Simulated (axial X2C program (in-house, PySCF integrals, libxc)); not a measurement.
Relativistic diatomic calculation, with input and output: ZnNa⁻

System: ZnNa⁻, single determinant with M_S = 0 and |Λ| = 0.
Method: PBE, spin-free X2C-1e, Zn dyall-acv3z, Na dyall-av3z (cores contracted) (axial X2C program (in-house, PySCF integrals, libxc)).

Output:
```
spin-free X2C-1e  PBE
basis functions 200  fitting functions 1013  grid points 5089
iter        total energy     max residual
   1      -1958.137334049     8.81e-02
   2      -1958.138446136     2.47e-02
   3      -1958.140339172     3.18e-02
   4      -1958.141557615     7.02e-03
   5      -1958.141644601     1.86e-03
   6      -1958.141660452     1.29e-03
   7      -1958.141665552     2.15e-04
   8      -1958.141668576     3.76e-04
   9      -1958.141670825     3.36e-04
  10      -1958.141671600     7.90e-05
  11      -1958.141671918     5.16e-05
  12      -1958.141672158     7.79e-05
  13      -1958.141672180     2.08e-05
  14      -1958.141672186     5.89e-06
converged
one-electron -2830.77226052  Coulomb 912.08930066  exact exchange 0.00000000  xc functional -86.21332533  nuclear repulsion 46.75461301
```

The points of the curve:

| R (Å) | E (hartree) | dipole (D; origin at the first atom, positive when the second is positive) | highest filled (eV) | lowest empty (eV) |
| --- | --- | --- | --- | --- |
| 3.511 | −1958.141692 | −14.82 | 0.80 | 1.24 |
| 3.623 | −1958.141740 | −15.21 | 0.80 | 1.25 |
| 3.735 | −1958.141672 | −15.63 | 0.79 | 1.25 |
| 3.866 | −1958.141515 | −16.12 | 0.78 | 1.26 |
| 3.997 | −1958.141305 | −16.64 | 0.78 | 1.26 |

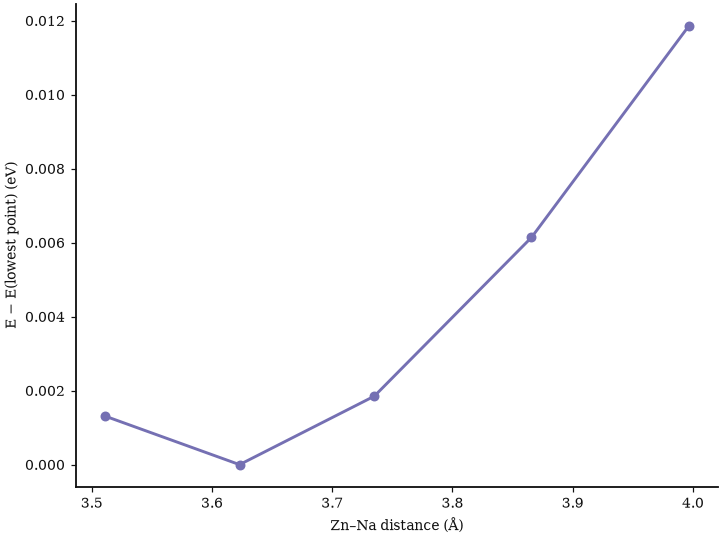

**Figure 1.** Energy at 5 bond lengths, for one set of occupations held fixed; the line joins the points. The lowest point is at 3.62 Å; the points are too few or too rough near it for spectroscopic constants. The lowest point lies 0.22 eV below Zn + Na⁻.

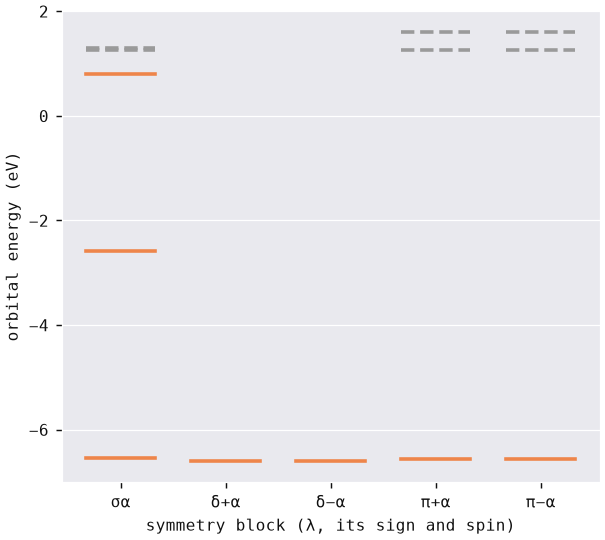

**Figure 2.** Orbital energies near the frontier at 3.73 Å, filled (solid) and empty (dashed); a label such as π−α means λ = −1 and α spin, and the β levels equal the α ones. The highest filled orbital (σα; 60 % Na s, 31 % Zn p) lies at 0.79 eV, the lowest empty one (σα; 55 % Na s, 26 % Na p) at 1.25 eV. A filled level above zero is held only by the finite basis .

Input file:
```
{"zs": [30, 11], "q": -1, "bas": ["dyall-acv3z", "dyall-av3z"], "levels": ["PBE0", "HF", "PBE"], "cc": true, "r0": 2.73, "thr": -1.0, "nmax": 90, "npts": 10, "nst": 2, "ntry": 6}
```

The line is the task of a batch: nuclear charges, charge, bases, the levels to run, a first guess of the distance and further settings. This report covers PBE without spin-orbit coupling. The log is that of the reference distance 3.735 Å.

Launched within a batch (the task file carries these settings):
```bash
python <driver script> task.json out
```

Key numbers:

- outcome: converged; a filled level lies above zero
- hardware: 1 thread of INTEL XEON PLATINUM @ 2.30GHz (Emerald Rapids), 24 GiB of memory available, shared host
- wall time: 2 s
- peak memory: 0.9 GiB

Remarks:

The highest filled level (PBE, up to 0.80 eV) lies above zero. That is common for anions, where the functional's self-interaction leaves the outer electrons unbound; only the finite basis holds them, so such levels depend on it. Caveats: 5 of the 10 points asked for were kept.
